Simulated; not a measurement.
## Electronic structure of Be₃Se₂O in real space

```cif
data_structure
_symmetry_space_group_name_H-M 'P 1'
_symmetry_Int_Tables_number 1
_cell_length_a 5.7737
_cell_length_b 5.7737
_cell_length_c 5.4014
_cell_angle_alpha 90.000
_cell_angle_beta 90.000
_cell_angle_gamma 120.000
_cell_volume 155.93
loop_
_atom_site_label
_atom_site_type_symbol
_atom_site_fract_x
_atom_site_fract_y
_atom_site_fract_z
_atom_site_occupancy
Be1 Be 0.73138 0.00000 0.00074 1
Be2 Be 0.00000 0.73138 0.00074 1
Be3 Be 0.26862 0.26862 0.00074 1
Se1 Se 0.33333 0.66667 0.00171 1
Se2 Se 0.66667 0.33333 0.00171 1
O1 O 0.00000 0.00000 0.00000 1
```

Space group P31m; a generated structure, not necessarily the stable one.

Theory: DFT PBE, scalar-relativistic, plane waves, PAW.

Core electrons are frozen (PAW), and the valence fields are smoothed inside the atomic spheres.

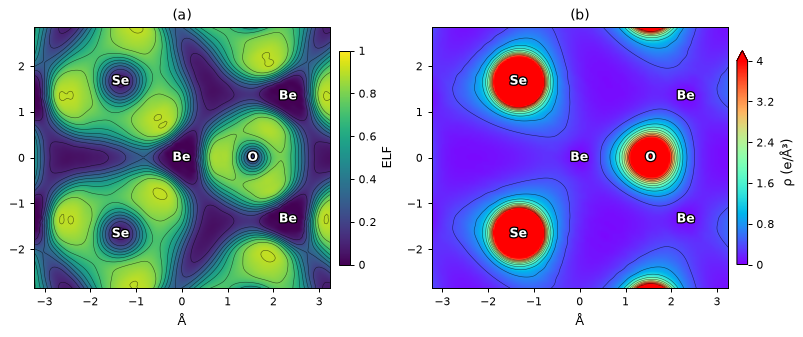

Figure 1. (a) electron localisation function; (b) valence electron density on the (001) plane of the standardised cell.

> What do the fields say about this system?

- The plane passes through Be, Se and O nuclei.
- Be–O (1.55 Å): ρ at the midpoint is about 1.2 e/Å³; the ELF peaks at about 0.85 between the atoms (a shared but strongly polarised pair).
- Be–Se (2.14 Å): the density is about 0.69 e/Å³ at the midpoint; the ELF peaks at about 0.90 between the atoms (a polar covalent bond).
- Between the atoms the lowest density in this plane is 0.05 e/Å³.

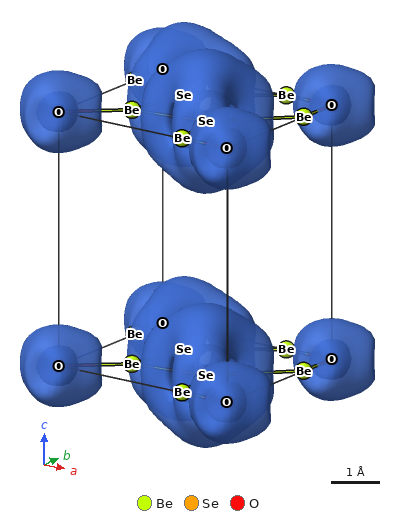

Figure 2. Isosurface of the ELF at 0.75 (blue), seen slightly off an axis. Core shells and regions of very low density are left out. Sticks mark near contacts.

> Describe the localisation domains.

The ELF exceeds this value in one region wrapped around O (its valence shell) and two regions wrapped around Se (the valence shell of each), counted in one cell of 6 atoms. Any copies at cell faces, edges or corners count once.

> Metal or insulator at this level of theory?

It is gapped, with a Kohn–Sham gap of 2.9 eV on the k-point mesh (the band edges may lie off the mesh, which would make the gap smaller).

> How much charge does the calculation move between the atoms?

Electrons move from Be towards Se and O. Bader charges: Be +1.65, Se −1.59 and O −1.77 e.

Time and hardware: a run of the PBE single point behind this (6 atoms in its input) took 2.4 min of wall time on one thread of Arm Neoverse V2, with a peak memory of 0.65 GiB. Launch command: `dft run input.yaml --threads 1 --pin off --max-ram 2560MiB --backend cpu --events-out ev --progress --plain --runs-dir out`. The host was shared, so the time is rough. The program was a development build.
